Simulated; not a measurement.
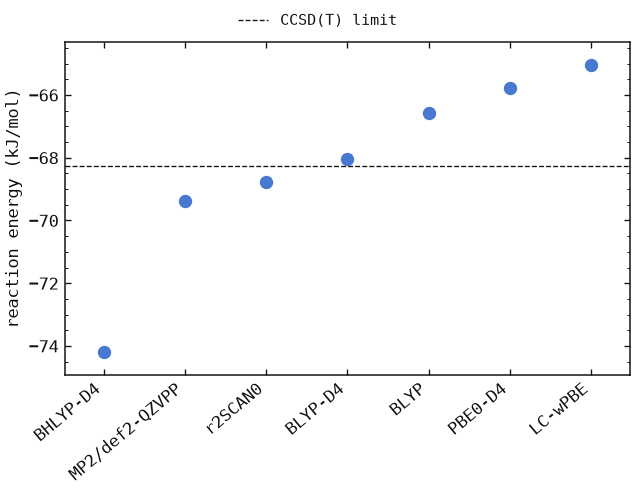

Electronic reaction energy of CH₇AlBN ([BH2][Al]([CH3])[NH2]) + AlH₃O ([OH][AlH2]) → CH₇Al₂BO ([BH2][Al]([CH3])[O][AlH2]) + NH₃ (N) (SMILES in brackets) at several levels (functionals in def2-TZVPP unless a basis is named), isolated molecules at PBE0-D4 triple-zeta geometries, minima by their frequencies, no zero-point or thermal terms. The line is frozen-core CCSD(T) at the basis limit (MP2 extrapolated from triple and quadruple zeta, plus CCSD(T) less MP2 in a smaller set). No dispersion term is added to r2SCAN0, BLYP and LC-wPBE. The distance of MP2/def2-QZVPP to the limit includes basis error.

> Which level comes closest to the line (CCSD(T) limit), and which misses most?

Closest BLYP-D4 (−68.1 kJ/mol), against −68.3 kJ/mol; farthest BHLYP-D4 (−74.2 kJ/mol).

> Give the values.

| level | kJ/mol | less CCSD(T) limit |
| --- | --- | --- |
| BHLYP-D4 | −74.2 | −5.9 |
| MP2/def2-QZVPP | −69.4 | −1.1 |
| r2SCAN0 | −68.8 | −0.5 |
| BLYP-D4 | −68.1 | 0.2 |
| BLYP | −66.6 | 1.7 |
| PBE0-D4 | −65.8 | 2.5 |
| LC-wPBE | −65.0 | 3.2 |
| CCSD(T) limit | −68.3 | 0.0 |

Known limits of this run: one conformer of each flexible molecule.
